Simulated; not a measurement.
# Structure of Ge

Ge (space group P6₃/mmc, No. 194), a = 3.995 Å and c = 6.599 Å. The picture shows the structure after relaxing cell and atoms with r²SCAN.

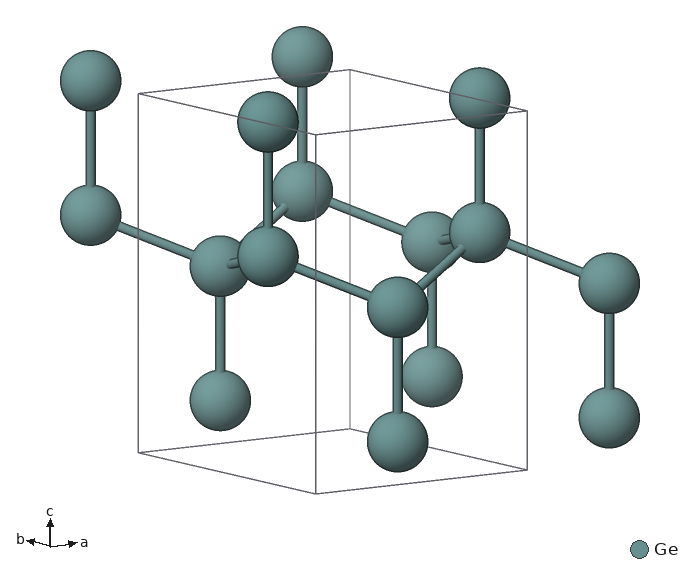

Thin lines mark the conventional cell.

Around each Ge lie four Ge, at the corners of a tetrahedron, 2.45–2.47 Å away. Taken together, the bonds run through the whole crystal in three dimensions.

With 4 formula units in a cell of 91.2 Å³ the density is 5.29 g/cm³. The structure was constructed for the calculation and doesn't come from an experiment.

Cost of the run (cell relaxation, r2SCAN, Ge, 4 atoms, k-mesh 12×12×8, cutoff 500 eV): 74 s of wall time on 4 threads of Intel Xeon at 2.50GHz (Skylake/Cascade Lake), shared host.
